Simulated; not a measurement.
# Geometry relaxation of GdLuN2 (part 1 of 2)

- system: GdLuN2 (P4/mmm, 4 atoms in the cell)
- method: DFT PBE, scalar-relativistic, plane waves, PAW, spin-polarised

The structure was made by a generator, so it may or may not be a known phase. Figures and captions count atoms from 1; the log counts them from 0 in places.

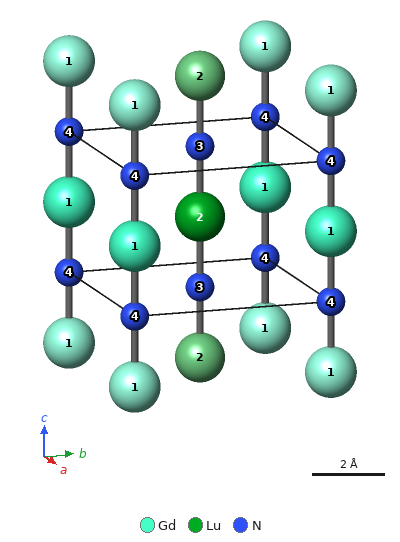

Fig. 1: The structure as given in the input (ball-and-stick view of the cell of the calculation, seen slightly off an axis; neighbours outside the cell are drawn fainter; atoms are numbered from 1 in the order of the input).

## Results in brief

- outcome: converged
- space group (tolerance 0.01 Å): P4/mmm (123)
- electrons treated: 53
- free energy: −24830.1483 eV
- Fermi energy: 4.270 eV
- gap on the k-point mesh: none (metallic)
- net moment of the cell: 6.65 μB
- integrated absolute moment: 7.19 μB
- pressure: 0.01 GPa
- final volume: 143.96 Å³
- largest force (length of the vector) at the end: under 0.001 eV/Å
- final cell: a = 5.959 Å, b = 5.959 Å, c = 4.054 Å, α = 90.00°, β = 90.00°, γ = 90.00°
- hardware: 1 thread of Arm Neoverse V2, 24 GiB of memory available, shared host
- wall time: 9.9 min
- peak memory: 0.98 GiB

## Input file
```yaml
crystal:
  lattice:
    - [5.8270463182, 0.0, 0.0]
    - [0.0, 5.8270463182, 0.0]
    - [0.0, 0.0, 4.069189184]
  atoms:
    - { symbol: Gd, position: [0.0, 0.0, 0.5], spin: 7.18 }
    - { symbol: Lu, position: [0.5, 0.5, 0.5] }
    - { symbol: "N", position: [0.5, 0.5, 0.0] }
    - { symbol: "N", position: [0.0, 0.0, 0.0] }
basis:
  ecutwfc: 420
kpoints:
  mp_grid: { grid: [8, 8, 12] }
hamiltonian:
  xc: pbe
scf:
  occupations: { method: gaussian, width: 0.1 }
output:
  forces: true
  stress: true
  eigenvalues: true
  populations: true
magnetization:
  spin_polarized: true
relax:
  adjacent_minimum: "off"
  f_tol: 0.01
  max_steps: 80
  cell: { stress_tol: 0.05 }
```

Launch command:
```bash
dft run input.yaml --threads 1 --pin off --max-ram 2560MiB --backend cpu --events-out ev --progress --plain --runs-dir out
```

## Log
```
Gd: projections on atomic orbitals take those of the free atom [Kr 4d10] 4f7 5s2 5p6 5d1 6s2, of charge +0.00 (hamiltonian.pseudopotentials.projection_atoms); the dataset's partial waves leave at most 2.5e-4 of an orbital's norm unspanned inside its sphere
Lu: projections on atomic orbitals take those of the free atom [Kr 4d10] 4f14 5s2 5p6 5d1 6s2, of charge +0.00 (hamiltonian.pseudopotentials.projection_atoms); the dataset's partial waves leave at most 5.1e-5 of an orbital's norm unspanned inside its sphere
Engine: dft, aarch64-unknown-linux-gnu
Pseudopotentials: kind: paw
Pseudopotential: Gd, paw, valence charge 18, recommended cutoff 420 eV (normal), Gd.paw
Pseudopotential: Lu, paw, valence charge 25, recommended cutoff 420 eV (normal), Lu.paw
Pseudopotential: N, paw, valence charge 5, recommended cutoff 420 eV (normal), N.paw
Functional definition: PBE
  parameter kappa = 0.804
  parameter beta = 0.06672455060314922
  exchange = pbe_x(kappa = kappa, mu = beta*pi^2/3)
  correlation = pbe_c(beta = beta)
Crystal: 4 atoms, lattice volume = 138.167 Å³
Basis set: ecut = 420 eV, 2713 PW (Γ), exchange–correlation on 80×80×60 points (8 copies of the dense FFT grid, shifted against one another)
Bands: 37, of which v1, the nominal top of the filled ones, is band 27 counted from 1 (26 counted from 0)
Symmetry: 16 space group operations
Space group: P4/mmm (ITA 123), of the structure as read, at distance tolerance 5.2e-5 Å
Magnetic group: BNS 123.339 (UNI 999), of the structure as read, at distance tolerance 5.2e-5 Å
k-points: 105 of 768
Non-local potential: Gd, projectors of the file, l = 0: 3, l = 1: 2, l = 2: 2, l = 3: 3
Non-local potential: Lu, projectors of the file, l = 0: 3, l = 1: 2, l = 2: 2, l = 3: 3
Non-local potential: N, projectors of the file, l = 0: 2, l = 1: 2, l = 2: 1
PAW form: soft (Blöchl's): semilocal exchange-correlation on the pseudo side does not see the compensation charge
PAW one-centre angular grid: Gd, 590 points (default); XC on 64 Gauss nodes
PAW one-centre angular grid: Lu, 590 points (default); XC on 64 Gauss nodes
PAW one-centre angular grid: N, 110 points (default); XC on 64 Gauss nodes
Initial density: superposition of atomic densities (chi_scale 0.1, normalization cell, long waves kept (reshape's long-wave potential 0.00 eV rms))
Starting moments: Σ|m| = 7.18 μB on 1 of 4 sites
Initial wavefunctions: pseudopotential atomic-orbital guess
Functional: x = pbe(κ = 0.804, μ = 0.2195149727645171), c = pbe(β = 0.06672455060314922)
SCF iter   1: F=—  HF=-24833.088705 eV  |F-HF|=—  |Δ(HF+E_count)|=         —  Δρ=3.96e-2 (↑3.60e-2 ↓3.96e-2)  dr2=1.47e1  dr2_m=1.45e-1  M=6.834 μB ∫|m|=6.957 μB  β_m=0.30  ethr=3.10e-3  ⟨swp⟩=5.8  Hψ=34649  notcnv=0
Mixer restart at iter 1: flushing history
preconditioner: auto → Kerker (q_TF=auto, 2.326 Å⁻¹)  [metal: Δε(μ)=0.005 eV  Ē_g=8.194 eV  σ=0.100 eV  W_gap=0.03  n_scr=30 (ndim 8)  ℏωp=19.8 eV  f_vac=0.113  D(μ)=1.01/eV (n_scr^D=4)]
spin=Collinear: Kerker preconditioning applied to the charge; magnetization (m = ρ↑ − ρ↓) channel mixes plain (no charge-response kernel on spin).
SCF iter   2: F=—  HF=-24831.061509 eV  |F-HF|=—  |Δ(HF+E_count)|=    2.03e0  Δρ=2.05e-2 (↑1.75e-2 ↓2.05e-2)  dr2=3.92e0  dr2_m=5.27e-2  M=6.810 μB ∫|m|=6.969 μB  β_m=0.39  ethr=3.10e-3  ⟨swp⟩=3.2  Hψ=15997  notcnv=0  defer=494
SCF iter   3: F=—  HF=-24830.465033 eV  |F-HF|=—  |Δ(HF+E_count)|=   5.96e-1  Δρ=1.28e-2 (↑1.28e-2 ↓1.24e-2)  dr2=1.44e0  dr2_m=2.70e-2  M=6.631 μB ∫|m|=6.993 μB  β_m=0.46  ethr=3.10e-3  ⟨swp⟩=3.0  Hψ=12881  notcnv=0  defer=494
SCF iter   4: F=—  HF=-24830.204298 eV  |F-HF|=—  |Δ(HF+E_count)|=   2.61e-1  Δρ=6.43e-3 (↑5.68e-3 ↓6.43e-3)  dr2=4.10e-1  dr2_m=7.24e-3  M=6.595 μB ∫|m|=7.044 μB  β_m=0.54  ethr=2.72e-3  ⟨swp⟩=2.9  Hψ=12929  notcnv=0  defer=448
SCF iter   5: F=—  HF=-24830.128463 eV  |F-HF|=—  |Δ(HF+E_count)|=   7.58e-2  Δρ=3.18e-3 (↑3.18e-3 ↓2.62e-3)  dr2=4.69e-2  dr2_m=2.41e-3  M=6.520 μB ∫|m|=7.129 μB  β_m=0.47  ethr=7.73e-4  ⟨swp⟩=3.3  Hψ=14878  notcnv=0  defer=447
SCF iter   6: F=—  HF=-24830.102514 eV  |F-HF|=—  |Δ(HF+E_count)|=         —  Δρ=2.94e-3 (↑2.22e-3 ↓2.94e-3)  dr2=5.48e-2  dr2_m=1.08e-3  M=6.548 μB ∫|m|=7.133 μB  β_m=0.47  ethr=8.85e-5  ⟨swp⟩=2.4  Hψ=16076  notcnv=0  defer=432
Mixer restart at iter 6: flushing history
SCF iter   7: F=—  HF=-24830.103921 eV  |F-HF|=—  |Δ(HF+E_count)|=   1.41e-3  Δρ=1.80e-3 (↑1.60e-3 ↓1.80e-3)  dr2=2.17e-2  dr2_m=8.45e-4  M=6.551 μB ∫|m|=7.157 μB  β_m=0.73  ethr=8.85e-5  ⟨swp⟩=2.0  Hψ=9887  notcnv=0  defer=432
SCF iter   8: F=—  HF=-24830.136309 eV  |F-HF|=—  |Δ(HF+E_count)|=   3.24e-2  Δρ=1.40e-3 (↑1.16e-3 ↓1.40e-3)  dr2=7.33e-3  dr2_m=6.28e-4  M=6.561 μB ∫|m|=7.207 μB  β_m=0.72  ethr=4.10e-5  ⟨swp⟩=2.2  Hψ=12909  notcnv=0  defer=433
SCF iter   9: F=—  HF=-24830.140066 eV  |F-HF|=—  |Δ(HF+E_count)|=   3.76e-3  Δρ=1.14e-3 (↑8.86e-4 ↓1.14e-3)  dr2=6.00e-3  dr2_m=3.37e-4  M=6.578 μB ∫|m|=7.229 μB  β_m=0.63  ethr=1.38e-5  ⟨swp⟩=2.8  Hψ=15791  notcnv=0  defer=435
SCF iter  10: F=—  HF=-24830.139542 eV  |F-HF|=—  |Δ(HF+E_count)|=   5.24e-4  Δρ=5.43e-4 (↑4.29e-4 ↓5.43e-4)  dr2=1.78e-3  dr2_m=1.19e-4  M=6.598 μB ∫|m|=7.246 μB  β_m=0.81  ethr=1.13e-5  ⟨swp⟩=2.3  Hψ=12437  notcnv=0  defer=436
SCF iter  11: F=—  HF=-24830.140443 eV  |F-HF|=—  |Δ(HF+E_count)|=   9.01e-4  Δρ=1.90e-4 (↑1.90e-4 ↓1.78e-4)  dr2=3.26e-4  dr2_m=1.32e-5  M=6.625 μB ∫|m|=7.267 μB  β_m=0.89  ethr=3.35e-6  ⟨swp⟩=2.0  Hψ=12509  notcnv=0  defer=441
SCF iter  12: F=—  HF=-24830.140647 eV  |F-HF|=—  |Δ(HF+E_count)|=   2.05e-4  Δρ=1.85e-4 (↑1.85e-4 ↓1.29e-4)  dr2=1.23e-4  dr2_m=8.06e-6  M=6.639 μB ∫|m|=7.279 μB  β_m=0.74  ethr=6.15e-7  ⟨swp⟩=2.0  Hψ=14790  notcnv=0  defer=444
SCF iter  13: F=—  HF=-24830.140670 eV  |F-HF|=—  |Δ(HF+E_count)|=   2.27e-5  Δρ=6.62e-5 (↑6.62e-5 ↓6.44e-5)  dr2=1.90e-5  dr2_m=3.31e-6  M=6.644 μB ∫|m|=7.285 μB  β_m=0.87  ethr=2.32e-7  ⟨swp⟩=2.0  Hψ=13204  notcnv=0  defer=443
SCF iter  14: F=—  HF=-24830.140895 eV  |F-HF|=—  |Δ(HF+E_count)|=   2.25e-4  Δρ=4.67e-5 (↑3.67e-5 ↓4.67e-5)  dr2=8.61e-6  dr2_m=1.24e-6  M=6.652 μB ∫|m|=7.293 μB  β_m=0.93  ethr=3.59e-8  ⟨swp⟩=2.2  Hψ=13310  notcnv=0  defer=443
SCF iter  15: F=—  HF=-24830.140916 eV  |F-HF|=—  |Δ(HF+E_count)|=   2.09e-5  Δρ=2.08e-5 (↑2.08e-5 ↓1.91e-5)  dr2=1.55e-6  dr2_m=3.40e-7  M=6.659 μB ∫|m|=7.300 μB  β_m=0.97  ethr=1.62e-8  ⟨swp⟩=2.1  Hψ=13118  notcnv=0  defer=443
SCF iter  16: F=—  HF=-24830.140920 eV  |F-HF|=—  |Δ(HF+E_count)|=   4.54e-6  Δρ=1.30e-5 (↑1.15e-5 ↓1.30e-5)  dr2=6.32e-7  dr2_m=1.22e-7  M=6.663 μB ∫|m|=7.303 μB  β_m=0.98  ethr=2.93e-9  ⟨swp⟩=2.4  Hψ=13509  notcnv=0  defer=443
SCF iter  17: F=—  HF=-24830.140922 eV  |F-HF|=—  |Δ(HF+E_count)|=   1.60e-6  Δρ=6.57e-6 (↑6.57e-6 ↓5.66e-6)  dr2=6.16e-8  dr2_m=3.88e-8  M=6.665 μB ∫|m|=7.305 μB  β_m=0.99  ethr=1.19e-9  ⟨swp⟩=2.1  Hψ=13092  notcnv=0  defer=443
SCF iter  18: F=—  HF=-24830.140922 eV  |F-HF|=—  |Δ(HF+E_count)|=   4.12e-7  Δρ=5.41e-6 (↑4.61e-6 ↓5.41e-6)  dr2=1.08e-7  dr2_m=1.08e-8  M=6.666 μB ∫|m|=7.306 μB  β_m=0.95  ethr=1.16e-10  ⟨swp⟩=3.0  Hψ=18391  notcnv=0  defer=443
SCF iter  19: F=-24830.140922 eV  HF=-24830.140922 eV  |F-HF|=2.19e-8  |Δ(HF+E_count)|=   6.72e-8  Δρ=2.62e-6 (↑2.62e-6 ↓2.60e-6)  dr2=2.08e-8  dr2_m=2.80e-9  M=6.667 μB ∫|m|=7.307 μB  ethr=1.16e-10  ⟨swp⟩=13.1  Hψ=49486  notcnv=0
SCF 1 converged in 19 iterations: F = -24830.140922 eV  dr2 = 2.08e-8
  greatest PAW one-centre occupation: 0.999 electrons in one spin orbital (limit 2), on the Gd atom at site 0 (counted from 0), in its partial waves of l = 0
relax step   1: F+E_penalty+E_count = -24830.14092220 eV  Δ(F+E_penalty+E_count) = +0.000e0 eV  max|allowed force component| = 5.868e-28 eV/Å  Δτ_max = 0.0000 Å  P = -0.208 GPa  Ω = 138.167 Å³  (19 SCF iters, dr2 threshold 1.00e-7 eV, accepted)
Crystal: 4 atoms, lattice volume = 140.146 Å³
Initial density: handed on by an earlier stage of this run
Starting moments: Σ|m| = 7.18 μB on 1 of 4 sites; this step starts from the density that it was given
Initial wavefunctions: those handed on with the density
iter 1 solved again at ethr=1.47e-5 eV; its pass at ethr=3.10e-3 eV (dr2=7.81e-3 eV) is discarded
SCF iter   1: F=—  HF=-24830.142698 eV  |F-HF|=—  |Δ(HF+E_count)|=         —  Δρ=1.91e-3 (↑1.91e-3 ↓1.71e-3)  dr2=7.72e-3  dr2_m=3.02e-3  M=6.687 μB ∫|m|=7.266 μB  β_m=0.65  ethr=1.47e-5  ⟨swp⟩=2.2  Hψ=49200  notcnv=0
preconditioner: auto → none  [metal: Δε(μ)=0.005 eV  Ē_g=8.823 eV  σ=0.100 eV  W_gap=0.03  n_scr=30 (ndim 8)  ℏωp=20.6 eV  f_vac=0.223  D(μ)=3.75/eV (n_scr^D=30)]
SCF iter   2: F=—  HF=-24830.151384 eV  |F-HF|=—  |Δ(HF+E_count)|=   8.69e-3  Δρ=2.62e-3 (↑2.62e-3 ↓2.47e-3)  dr2=5.56e-2  dr2_m=7.28e-4  M=6.659 μB ∫|m|=7.287 μB  β_m=0.23  ethr=1.46e-5  ⟨swp⟩=2.8  Hψ=13234  notcnv=0  defer=1  recentre
SCF iter   3: F=—  HF=-24830.143233 eV  |F-HF|=—  |Δ(HF+E_count)|=   8.15e-3  Δρ=1.12e-3 (↑1.07e-3 ↓1.12e-3)  dr2=8.57e-4  dr2_m=1.39e-3  M=6.683 μB ∫|m|=7.266 μB  β_m=0.33  ethr=1.46e-5  ⟨swp⟩=2.5  Hψ=13650  notcnv=0  defer=4
SCF iter   4: F=—  HF=-24830.143835 eV  |F-HF|=—  |Δ(HF+E_count)|=   6.02e-4  Δρ=3.84e-4 (↑3.84e-4 ↓3.53e-4)  dr2=8.11e-5  dr2_m=1.58e-4  M=6.680 μB ∫|m|=7.263 μB  β_m=0.35  ethr=1.62e-6  ⟨swp⟩=2.2  Hψ=13716  notcnv=0  defer=5
SCF iter   5: F=—  HF=-24830.143939 eV  |F-HF|=—  |Δ(HF+E_count)|=   1.03e-4  Δρ=1.07e-4 (↑6.99e-5 ↓1.07e-4)  dr2=1.59e-5  dr2_m=5.39e-6  M=6.680 μB ∫|m|=7.259 μB  β_m=0.45  ethr=1.53e-7  ⟨swp⟩=2.8  Hψ=15695  notcnv=0  defer=5
SCF iter   6: F=—  HF=-24830.143947 eV  |F-HF|=—  |Δ(HF+E_count)|=   8.71e-6  Δρ=4.85e-5 (↑4.85e-5 ↓3.73e-5)  dr2=1.35e-6  dr2_m=1.91e-6  M=6.679 μB ∫|m|=7.256 μB  β_m=0.51  ethr=2.99e-8  ⟨swp⟩=2.2  Hψ=13192  notcnv=0  defer=7
SCF iter   7: F=—  HF=-24830.143951 eV  |F-HF|=—  |Δ(HF+E_count)|=   3.90e-6  Δρ=2.46e-5 (↑2.46e-5 ↓2.31e-5)  dr2=1.22e-6  dr2_m=4.74e-7  M=6.677 μB ∫|m|=7.254 μB  β_m=0.58  ethr=2.56e-9  ⟨swp⟩=2.9  Hψ=16028  notcnv=0  defer=6
SCF iter   8: F=—  HF=-24830.143954 eV  |F-HF|=—  |Δ(HF+E_count)|=   2.33e-6  Δρ=1.67e-5 (↑1.31e-5 ↓1.67e-5)  dr2=2.60e-7  dr2_m=2.24e-7  M=6.676 μB ∫|m|=7.253 μB  β_m=0.70  ethr=2.30e-9  ⟨swp⟩=2.0  Hψ=13185  notcnv=0  defer=7
SCF iter   9: F=—  HF=-24830.143955 eV  |F-HF|=—  |Δ(HF+E_count)|=   1.79e-6  Δρ=1.14e-5 (↑7.36e-6 ↓1.14e-5)  dr2=9.00e-8  dr2_m=8.61e-8  M=6.674 μB ∫|m|=7.251 μB  β_m=0.85  ethr=4.90e-10  ⟨swp⟩=2.7  Hψ=15096  notcnv=0  defer=7
SCF iter  10: F=-24830.143956 eV  HF=-24830.143956 eV  |F-HF|=8.66e-8  |Δ(HF+E_count)|=   7.93e-7  Δρ=5.78e-6 (↑5.68e-6 ↓5.78e-6)  dr2=9.07e-8  dr2_m=2.70e-8  M=6.673 μB ∫|m|=7.249 μB  ethr=1.70e-10  ⟨swp⟩=10.3  Hψ=52001  notcnv=0
SCF 2 converged in 10 iterations: F = -24830.143956 eV  dr2 = 9.07e-8
[... from here on the iterations of each SCF are left out, up to the last one ...]
relax step   2: F+E_penalty+E_count = -24830.14395610 eV  Δ(F+E_penalty+E_count) = -3.034e-3 eV  max|allowed force component| = 2.263e-29 eV/Å  Δτ_max = 0.0000 Å  P = +0.045 GPa  Ω = 140.146 Å³  energy of the carried Pulay correction = -1.837e-3 eV  (10 SCF iters, dr2 threshold 4.00e-7 eV, accepted)
Crystal: 4 atoms, lattice volume = 142.236 Å³
Basis set: ecut = 420 eV, 2737 PW (Γ), exchange–correlation on 80×80×60 points (8 copies of the dense FFT grid, shifted against one another)
preconditioner: auto → none  [metal: Δε(μ)=0.006 eV  Ē_g=8.815 eV  σ=0.100 eV  W_gap=0.03  n_scr=30 (ndim 8)  ℏωp=20.4 eV  f_vac=0.236  D(μ)=3.75/eV (n_scr^D=30)]
SCF 3 converged in 14 iterations: F = -24830.143164 eV  dr2 = 3.19e-9
relax step   3: F+E_penalty+E_count = -24830.14316373 eV  Δ(F+E_penalty+E_count) = +7.924e-4 eV  max|allowed force component| = 5.734e-29 eV/Å  Δτ_max = 0.0000 Å  P = +0.048 GPa  Ω = 142.236 Å³  energy of the carried Pulay correction = -3.753e-3 eV  (14 SCF iters, dr2 threshold 5.29e-8 eV, accepted)
Crystal: 4 atoms, lattice volume = 142.639 Å³
Basis set: ecut = 420 eV, 2741 PW (Γ), exchange–correlation on 80×80×60 points (8 copies of the dense FFT grid, shifted against one another)
preconditioner: auto → none  [metal: Δε(μ)=0.008 eV  Ē_g=8.814 eV  σ=0.100 eV  W_gap=0.05  n_scr=30 (ndim 8)  ℏωp=20.4 eV  f_vac=0.234  D(μ)=3.76/eV (n_scr^D=30)]
SCF 4 converged in 8 iterations: F = -24830.142835 eV  dr2 = 4.40e-9
relax step   4: F+E_penalty+E_count = -24830.14283537 eV  Δ(F+E_penalty+E_count) = +3.284e-4 eV  max|allowed force component| = 1.777e-29 eV/Å  Δτ_max = 0.0000 Å  P = +0.008 GPa  Ω = 142.639 Å³  energy of the carried Pulay correction = -4.120e-3 eV  (8 SCF iters, dr2 threshold 2.52e-8 eV, accepted)
Initial wavefunctions: pseudopotential atomic-orbital guess (no wavefunctions were taken with the density)
preconditioner: auto → none  [metal: Δε(μ)=0.006 eV  Ē_g=8.815 eV  σ=0.100 eV  W_gap=0.04  n_scr=30 (ndim 8)  ℏωp=20.4 eV  f_vac=0.233  D(μ)=3.75/eV (n_scr^D=30)]
SCF 5 converged in 14 iterations: F = -24830.147953 eV  dr2 = 8.45e-12
relax step   5: F+E_penalty+E_count = -24830.14795285 eV  Δ(F+E_penalty+E_count) = -5.117e-3 eV  max|allowed force component| = 1.837e-29 eV/Å  Δτ_max = 0.0000 Å  P = +0.058 GPa  Ω = 142.639 Å³  stress off target by 6.99e-2 GPa  SCF on the basis re-selected at this cell (its energy is not comparable with the rows above)  (14 SCF iters)
basis re-selected at this cell: Δ(F+E_penalty+E_count) = -5.117e-3 eV, ΔP = +0.050 GPa vs the last step (what re-selecting the basis moved, of the pressure what is left beyond the Pulay correction that the steps carried, after the strain that the cell walked since its last selection, with what the two solves' SCF thresholds leave and, on support functions, any second-order correction that the steps lacked; it is no measure of the basis error at this ecutwfc). This SCF's stress stands 6.99e-2 GPa from its target on what of the cell is left free (relax.cell.stress_tol is 5.00e-2 GPa) and its largest allowed force component is 1.84e-29 eV/Å (relax.f_tol is 1.00e-2 eV/Å): not within both, so this SCF does not close the relaxation
Crystal: 4 atoms, lattice volume = 143.963 Å³
Basis set: ecut = 420 eV, 2781 PW (Γ), exchange–correlation on 80×80×60 points (8 copies of the dense FFT grid, shifted against one another)
preconditioner: auto → none  [metal: Δε(μ)=0.001 eV  Ē_g=8.810 eV  σ=0.100 eV  W_gap=0.01  n_scr=30 (ndim 8)  ℏωp=20.3 eV  f_vac=0.242  D(μ)=3.75/eV (n_scr^D=30)]
SCF 6 converged in 11 iterations: F = -24830.147068 eV  dr2 = 9.88e-9
relax step   6: F+E_penalty+E_count = -24830.14706764 eV  Δ(F+E_penalty+E_count) = +8.852e-4 eV  max|allowed force component| = 1.841e-29 eV/Å  Δτ_max = 0.0000 Å  P = +0.008 GPa  Ω = 143.963 Å³  energy of the carried Pulay correction = -1.231e-3 eV  (11 SCF iters, dr2 threshold 1.22e-8 eV, accepted)
iter 1 solved again at ethr=1.26e-7 eV; its pass at ethr=3.10e-3 eV (dr2=6.68e-5 eV) is discarded
```
